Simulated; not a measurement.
# Ca: single-point calculation

Ca (P6₃/mmc, 2 atoms in the cell), computed with DFT, PBE, all-electron LAPW, scalar-relativistic, no spin polarisation.

It belongs to a series of runs on one base structure; here: z stretched by -4 % at fixed volume. Figures and captions count atoms from 1; the log counts them from 0 in places.

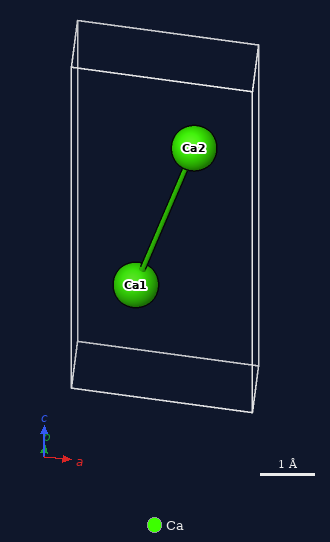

**Figure 1.** The structure (ball-and-stick view of the cell of the calculation, seen at an oblique angle; atoms are numbered from 1 in the order of the input). Near neighbours in the crystal (not all of them lie inside the picture): Ca has 12 Ca at 3.85 to 3.99 Å.

### Key numbers

| quantity | value |
| --- | --- |
| outcome | converged |
| space group (tolerance 0.01 Å) | P6₃/mmc (194) |
| electrons in bands (core shells apart) | 20 |
| free energy | −37028.9392 eV |
| Fermi energy | 5.248 eV |
| pressure | 0.09 GPa |
| largest force (length of the vector) | under 0.001 eV/Å |
| hardware | 1 thread of Arm Neoverse V1, 24 GiB of memory available, shared host |
| wall time | 8.8 s |
| peak memory | 0.24 GiB |

### Input file
```yaml
crystal:
  lattice:
    - [3.9855403476, 0.0, 0.0]
    - [-1.9927701738, 3.4515791888, 0.0]
    - [0.0, 0.0, 6.1648838529]
  atoms:
    - { symbol: Ca, position: [0.3333333333, 0.6666666667, 0.25] }
    - { symbol: Ca, position: [0.6666666667, 0.3333333333, 0.75] }
kpoints:
  mp_grid: { grid: [12, 12, 6] }
scf:
  occupations: { method: fermi_dirac, width: 0.08 }
hamiltonian:
  xc: pbe
  pseudopotentials: { kind: all_electron, lapw: { basis_error: 0.0005 } }
output:
  forces: true
  stress: true
  eigenvalues: true
```

Launch command:
```bash
dft run input.yaml --threads 1 --pin off --max-ram 2048MiB --backend cpu --events-out ev --progress --plain --runs-dir out
```

### Log
```
LAPW: plane waves up to 4.963 Å⁻¹, error target 5.0e-4 eV per atom; small_component_spin mean_spin; Ca in spheres of 1.923 Å, 10 of its electrons in bands, Dirac shells [] (how accurate: hamiltonian.pseudopotentials.lapw.basis_error, Limitations)
Engine: dft, aarch64-unknown-linux-gnu
Pseudopotentials: kind: all_electron
Pseudopotential: Ca, LAPW, valence charge 10, lapw/all_electron/scalar/gaussian/Ca, Koelling and Harmon's equation, gaussian nucleus
Functional definition: PBE
  parameter kappa = 0.804
  parameter beta = 0.06672455060314922
  exchange = pbe_x(kappa = kappa, mu = beta*pi^2/3)
  correlation = pbe_c(beta = beta)
Crystal: 2 atoms, lattice volume = 84.807 Å³
Basis set: ecut = 93.82909913318043 eV, 183 PW (Γ), exchange–correlation at level 2
Bands: 14, of which v1, the nominal top of the filled ones, is band 10 counted from 1 (9 counted from 0)
Symmetry: 24 space group operations
Space group: P63/mmc (ITA 194), of the structure as read, at distance tolerance 4.4e-5 Å
k-points: 76 of 864
Non-local potential: Ca, projectors of the file, none
Initial density: superposition of atomic densities (chi_scale 0.1, normalization cell)
Initial wavefunctions: plane waves of lowest kinetic energy (no species holds an atomic orbital)
Functional: x = pbe(κ = 0.804, μ = 0.2195149727645171), c = pbe(β = 0.06672455060314922)
iter 1 solved again at ethr=4.67e-5 eV; its pass at ethr=1.00e-1 eV (dr2=9.33e-3 eV) is discarded
SCF iter   1: F=—  HF=-37028.931435 eV  |F-HF|=—  |Δ(HF+E_count)|=         —  Δρ=2.61e-3  dr2=9.21e-3  ethr=4.67e-5  ⟨swp⟩=4.4  Hψ=16337  notcnv=0
automatic band count: the SCF goes on with 18 bands, as 14 were too few: the levels above may hold too much charge
preconditioner: auto → Kerker (q_TF=auto, 2.144 Å⁻¹)  [metal: Δε(μ)=0.051 eV  Ē_g=3.483 eV  σ=0.080 eV  W_gap=0.16  n_scr=22 (ndim 8)  ℏωp=8.1 eV  f_vac=0.000  D(μ)=2.60/eV (n_scr^D=22)]
SCF iter   2: F=—  HF=-37028.933468 eV  |F-HF|=—  |Δ(HF+E_count)|=   2.03e-3  Δρ=2.14e-3  dr2=6.64e-3  ethr=4.61e-5  ⟨swp⟩=2.5  Hψ=4131  notcnv=0
SCF iter   3: F=—  HF=-37028.938254 eV  |F-HF|=—  |Δ(HF+E_count)|=   4.79e-3  Δρ=1.27e-3  dr2=2.62e-3  ethr=3.32e-5  ⟨swp⟩=2.0  Hψ=4060  notcnv=0
iter 4 solved again at ethr=1.23e-6 eV; its pass at ethr=1.31e-5 eV (dr2=2.45e-4 eV) is discarded
SCF iter   4: F=—  HF=-37028.939168 eV  |F-HF|=—  |Δ(HF+E_count)|=   9.14e-4  Δρ=3.57e-4  dr2=2.44e-4  ethr=1.23e-6  ⟨swp⟩=2.0  Hψ=6600  notcnv=0
SCF iter   5: F=—  HF=-37028.939208 eV  |F-HF|=—  |Δ(HF+E_count)|=   4.04e-5  Δρ=7.56e-5  dr2=8.90e-6  ethr=1.22e-6  ⟨swp⟩=2.0  Hψ=4060  notcnv=0
SCF iter   6: F=—  HF=-37028.939208 eV  |F-HF|=—  |Δ(HF+E_count)|=   3.21e-7  Δρ=2.59e-5  dr2=7.88e-7  ethr=4.45e-8  ⟨swp⟩=2.0  Hψ=4060  notcnv=0
SCF iter   7: F=-37028.939208 eV  HF=-37028.939208 eV  |F-HF|=2.55e-9  |Δ(HF+E_count)|=   1.17e-7  Δρ=2.73e-6  dr2=7.53e-9  ethr=3.94e-9  ⟨swp⟩=2.0  Hψ=4060  notcnv=0
SCF 1 converged in 7 iterations: F = -37028.939208 eV  dr2 = 7.53e-9
SCF converged after 7 iterations
Free energy (F): -37028.939208 eV
Harris-Foulkes:  -37028.939208 eV  (|F-HF|=2.55e-9)
Internal energy: -37028.881811 eV  (E = F + TS)
E sigma→0 (E₀):  -37028.910509 eV
Entropy (-TS):   -0.057397 eV (-28.699 meV/atom)
Fermi energy:    5.248427 eV
--- Per-component energies (eV) ---
  E_band       = -345.319454
  E_kinetic    = 37317.680088
  E_xc         = -1966.170949
  E_electrostatic = -72380.390951  (all electrons and nuclei)
  E_smearing   = -0.057397  (= −TS)
  E_closure    = 0.000000  (closes the sum)
  E_atoms      = -37025.121175  (free atoms, spherical and without spin; not in F)
  Σ components = -37028.939208   (vs F -37028.939208, Δ=0.00e0)
  Basis errors (estimates in eV, not in F): energy 1.6e-4 per atom: plane waves 1.5e-4 (7.9e-5 summed), levels above the bands 8.0e-21, relativity 3.4e-9, radial functions 9.7e-6, core shells 1.4e-10; eigenvalues (radial functions only) 3.5e-7; not estimated: angular momenta, meshes, grids; target (lapw.basis_error) 5.0e-4; muffin-tin radii Ca 1.923 Å
--- Forces (eV/Å), atoms counted from 1 ---
  atom   1  Ca     0.00000000    -0.00000000    -0.00000000
  atom   2  Ca    -0.00000000     0.00000000     0.00000000
  max |Σ_I F_I| component: 2.02e-18 eV/Å
--- Stress (GPa, compression-positive) ---
       -0.448847      -0.000000       0.000000
       -0.000000      -0.448847       0.000000
        0.000000       0.000000       1.169574
  P = ⅓ Tr σ = 0.0906 GPa (0.906 kbar)
--- Band table (eV; the first three rows and the last of 76) ---
  k-point 0: bands = ["-36.8258", "-36.8091", "-17.8917", "-17.7675", "-17.7675", "-17.7420", "-17.7420", "-17.7368", "1.1822", "4.3755", "5.2686", "7.4644", "7.4644", "7.7306", "7.8352", "7.8352", "8.0489", "8.0489"]
  k-point 1: bands = ["-36.8247", "-36.8102", "-17.8815", "-17.7658", "-17.7658", "-17.7474", "-17.7437", "-17.7437", "1.3099", "3.8484", "5.6880", "7.4050", "7.4050", "7.6125", "7.7433", "7.7433", "8.2128", "8.2128"]
  k-point 2: bands = ["-36.8217", "-36.8133", "-17.8536", "-17.7762", "-17.7611", "-17.7611", "-17.7484", "-17.7484", "1.6840", "3.0312", "6.2691", "7.2829", "7.3572", "7.3572", "7.5596", "7.5596", "8.5457", "8.5457"]
  k-point 75: bands = ["-36.8097", "-36.8097", "-17.8556", "-17.8556", "-17.8140", "-17.8140", "-17.7607", "-17.7607", "5.3393", "5.3393", "5.5735", "5.5735", "5.6668", "5.6668", "8.0807", "8.0807", "8.9330", "8.9330"]
```
